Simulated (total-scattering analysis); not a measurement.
# The surroundings of an atom in liquid CaP₂O₆

The sample is liquid CaP₂O₆ at 1500 K, 72 atoms in a periodic box. The method: ab initio molecular dynamics, DFT, PBE, plane waves, PAW, Langevin thermostat, no spin, fixed volume, run in the unnamed code. The density is 2.30 g/cm³, the mean pressure 0.7 GPa. All curves are averages over 0.6 ps. That is long enough for bond lengths and angles, too short for slow changes of the network. It starts from the last frame of a classical run.

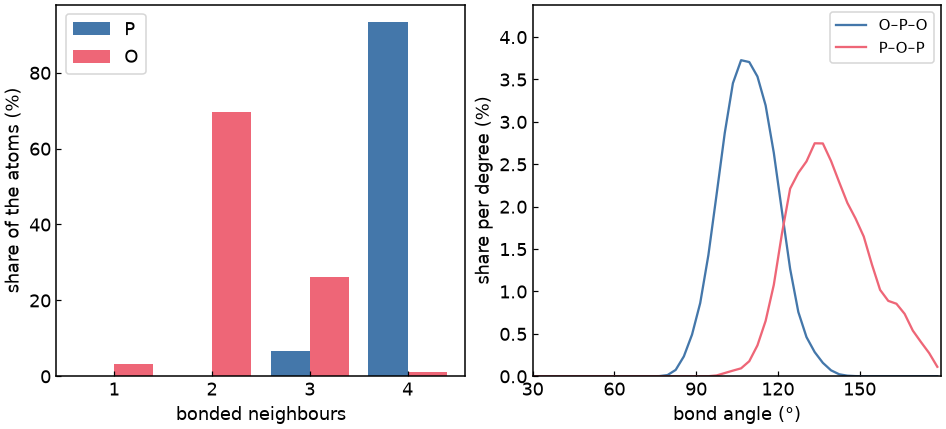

Two atoms count as bonded up to 3.12 Å for Ca–O and 2.16 Å for P–O, each the first minimum of its pair function. Ca has no bars, having too few atoms. 93 % of the P atoms have four neighbours (3.93 on average). 70 % of the O atoms have two neighbours (2.25 on average). The O–P–O angle is most often about 107°, near the 109.5° in a regular tetrahedron. The P–O–P angle is most often about 135°. 69 % of the oxygen atoms are bound to one network former alone (non-bridging).

Unless a measurement is named, the values are calculated.

Run time: 54 min on 4 threads of Arm Neoverse V2, shared host (unnamed code, dynamics of 503 steps, PBE, CaP2O6, 72 atoms, k-mesh 1×1×1, cutoff 420 eV).
